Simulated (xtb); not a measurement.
## C$_{2}$H$_{5}$FSZn: frequency calculation (part 1 of 2)

The run: frequency calculation of C$_{2}$H$_{5}$FSZn, SMILES [CH3][Zn][S]CF. Method and program: GFN2-xTB (xtb 6.7.1).

The geometry was optimised with GFN2-xTB.

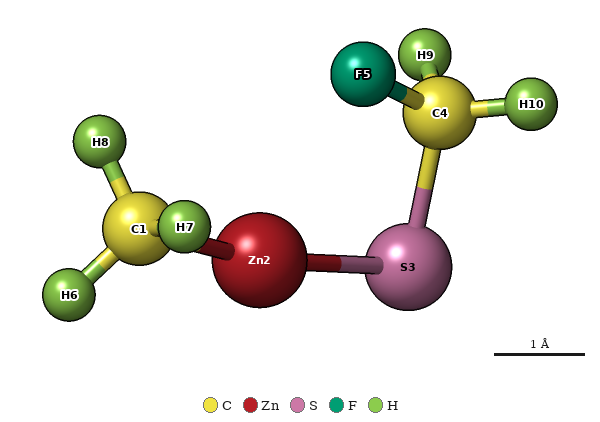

Fig. 1: The input geometry (ball-and-stick view, seen at a tilt; atoms are numbered from 1 in the order of the input). Sticks mark near contacts.

Input (struc.tmol):
```
$coord
     -3.263689298057     -2.786703526941      0.092502093800  c
      0.426605672634     -1.849682828045      0.022166487442  zn
      4.474247853493     -0.135852411099     -0.050021050519  s
      2.964470063484      2.932250233059     -0.092161943098  c
      0.349410360443      2.657351773710     -0.066688434938  f
     -3.603443158004     -4.748862853923     -0.370480806733  h
     -4.031296049880     -2.415032192749      1.953731148467  h
     -4.252753054425     -1.609914377352     -1.259823715504  h
      3.454797301041      3.948129203136     -1.820165305978  h
      3.481650309272      4.008335877466      1.590960424322  h
$end
```

File input.inp:
```
$hess
   sccacc=1
$end
```

Launched with:
```bash
xtb struc.tmol --gfn 2 --hess -I input.inp > struc.out
```

Log:
```
* xtb version 6.7.1
   ID    Z sym.   atoms
    1    6 c      1, 4
    2   30 zn     2
    3   16 s      3
    4    9 f      5
    5    1 h      6-10

           -------------------------------------------------
          |                Calculation Setup                |
           -------------------------------------------------

          program call               : xtb struc.tmol --gfn 2 --hess -I input.inp
          coordinate file            : struc.tmol
          omp threads                :                     1

           -------------------------------------------------
          |                 G F N 2 - x T B                 |
           -------------------------------------------------

      * Hamiltonian:
        H0-scaling (s, p, d)           1.850000    2.230000    2.230000
        zeta-weighting                 0.500000
      * Dispersion:
        s8                             2.700000
        a1                             0.520000
        a2                             5.000000
        s9                             5.000000
      * Repulsion:
        kExp                           1.500000    1.000000
        rExp                           1.000000
      * Coulomb:
        alpha                          2.000000
        third order                    shell-resolved
        anisotropic                    true
        a3                             3.000000
        a5                             4.000000
        cn-shift                       1.200000
        cn-exp                         4.000000
        max-rad                        5.000000

          ...................................................
          :                      SETUP                      :
          :.................................................:
          :  # basis functions                  31          :
          :  # atomic orbitals                  30          :
          :  # shells                           16          :
          :  # electrons                        28          :
          :  max. iterations                   250          :
          :  Hamiltonian                  GFN2-xTB          :
          :  restarted?                      false          :
          :  GBSA solvation                  false          :
          :  PC potential                    false          :
          :  electronic temp.          300.0000000     K    :
          :  accuracy                    1.0000000          :
          :  -> integral cutoff          0.2500000E+02      :
          :  -> integral neglect         0.1000000E-07      :
          :  -> SCF convergence          0.1000000E-05 Eh   :
          :  -> wf. convergence          0.1000000E-03 e    :
          :  Broyden damping             0.4000000          :
          :  net charge                          0          :
          :  unpaired electrons                  0          :
          ...................................................

 iter      E             dE          RMSdq      gap      omega  full diag
   1    -15.2982878 -0.152983E+02  0.864E+00    3.98       0.0  T
   2    -15.3477915 -0.495038E-01  0.450E+00    3.84       1.0  T
   3    -15.3778257 -0.300341E-01  0.346E+00    3.45       1.0  T
   4    -15.4510862 -0.732605E-01  0.844E-01    3.30       1.0  T
   5    -15.4526675 -0.158130E-02  0.511E-01    3.43       1.0  T
   6    -15.4535936 -0.926063E-03  0.226E-01    3.37       1.0  T
   7    -15.4537325 -0.138915E-03  0.584E-02    3.40       1.0  T
   8    -15.4537317  0.771012E-06  0.289E-02    3.38       1.1  T
   9    -15.4537363 -0.456466E-05  0.955E-03    3.39       3.3  T
  10    -15.4537368 -0.454397E-06  0.302E-03    3.39      10.5  T
  11    -15.4537367  0.107670E-07  0.139E-03    3.39      22.8  T
  12    -15.4537368 -0.171432E-07  0.624E-04    3.39      50.6  T
  13    -15.4537368 -0.345881E-08  0.115E-04    3.39     275.9  T

   *** convergence criteria satisfied after 13 iterations ***

         #    Occupation            Energy/Eh            Energy/eV
      -------------------------------------------------------------
         1        2.0000           -0.8558666             -23.2893
       ...           ...                  ...                  ...
         8        2.0000           -0.4959006             -13.4941
         9        2.0000           -0.4883308             -13.2882
        10        2.0000           -0.4848131             -13.1924
        11        2.0000           -0.4843968             -13.1811
        12        2.0000           -0.4633457             -12.6083
        13        2.0000           -0.3856147             -10.4931
        14        2.0000           -0.3644176              -9.9163 (HOMO)
        15                         -0.2399082              -6.5282 (LUMO)
        16                         -0.1877875              -5.1100
        17                         -0.0816417              -2.2216
        18                         -0.0560241              -1.5245
        19                          0.0018042               0.0491
       ...                                ...                  ...
        30                          0.9469256              25.7672
      -------------------------------------------------------------
                  HL-Gap            0.1245094 Eh            3.3881 eV
             Fermi-level           -0.3021629 Eh           -8.2223 eV

 SCC (total)                   0 d,  0 h,  0 min,  0.013 sec
 SCC setup                      ...        0 min,  0.000 sec (  1.148%)
 Dispersion                     ...        0 min,  0.000 sec (  0.566%)
 classical contributions        ...        0 min,  0.000 sec (  0.252%)
 integral evaluation            ...        0 min,  0.002 sec ( 14.567%)
 iterations                     ...        0 min,  0.007 sec ( 53.147%)
 molecular gradient             ...        0 min,  0.004 sec ( 28.740%)
 printout                       ...        0 min,  0.000 sec (  1.411%)

         :::::::::::::::::::::::::::::::::::::::::::::::::::::
         ::                     SUMMARY                     ::
         :::::::::::::::::::::::::::::::::::::::::::::::::::::
         :: total energy             -15.347993642467 Eh    ::
         :: gradient norm              0.000027313573 Eh/a0 ::
         :: HOMO-LUMO gap              3.388073533178 eV    ::
         ::.................................................::
         :: SCC energy               -15.453730916769 Eh    ::
         :: -> isotropic ES            0.053829296602 Eh    ::
         :: -> anisotropic ES          0.002052493002 Eh    ::
         :: -> anisotropic XC          0.005565971190 Eh    ::
         :: -> dispersion             -0.005297258425 Eh    ::
         :: repulsion energy           0.105737274302 Eh    ::
         :: add. restraining           0.000000000000 Eh    ::
         :: total charge               0.000000000000 e     ::
         :::::::::::::::::::::::::::::::::::::::::::::::::::::

           -------------------------------------------------
          |                Numerical Hessian                |
           -------------------------------------------------
step length          :   0.00500
SCC accuracy         :   1.00000
Hessian scale factor :   1.00000
frozen atoms in %    :   0.00000    0
RMS gradient         :   0.00003
estimated CPU  time      0.01 min

writing file <hessian>.

 projected vibrational frequencies (cm⁻¹)
eigval :       -0.00    -0.00    -0.00    -0.00     0.00     0.00
eigval :       13.79    41.77    58.95    80.58   157.88   230.71
eigval :      390.90   436.15   651.21   665.79   722.53   885.42
eigval :      929.10  1152.43  1238.59  1259.52  1410.39  1472.31
eigval :     1475.55  2964.13  2964.35  3056.42  3056.55  3075.87
           -------------------------------------------------
          |                Property Printout                |
           -------------------------------------------------

    * Orbital Energies and Occupations

         #    Occupation            Energy/Eh            Energy/eV
      -------------------------------------------------------------
         1        2.0000           -0.8558661             -23.2893
         2        2.0000           -0.7051842             -19.1890
         3        2.0000           -0.6376442             -17.3512
         4        2.0000           -0.5951169             -16.1940
         5        2.0000           -0.5757232             -15.6662
         6        2.0000           -0.5739062             -15.6168
         7        2.0000           -0.5568534             -15.1528
         8        2.0000           -0.4959002             -13.4941
         9        2.0000           -0.4883297             -13.2881
        10        2.0000           -0.4848132             -13.1924
        11        2.0000           -0.4843969             -13.1811
        12        2.0000           -0.4633451             -12.6083
        13        2.0000           -0.3856147             -10.4931
        14        2.0000           -0.3644177              -9.9163 (HOMO)
        15                         -0.2399074              -6.5282 (LUMO)
        16                         -0.1877873              -5.1100
        17                         -0.0816402              -2.2215
        18                         -0.0560239              -1.5245
        19                          0.0018042               0.0491
        20                          0.0159238               0.4333
        21                          0.0211947               0.5767
        22                          0.0481013               1.3089
        23                          0.0965345               2.6268
        24                          0.1283925               3.4937
        25                          0.1741387               4.7386
       ...                                ...                  ...
        30                          0.9469269              25.7672
      -------------------------------------------------------------
                  HL-Gap            0.1245103 Eh            3.3881 eV
             Fermi-level           -0.3021625 Eh           -8.2223 eV
```

Time and hardware: the xtb run behind this (10 atoms in its input) took 0.61 s on one thread of Intel Xeon at 2.5 GHz (Skylake/Cascade Lake). The host was shared with other jobs.
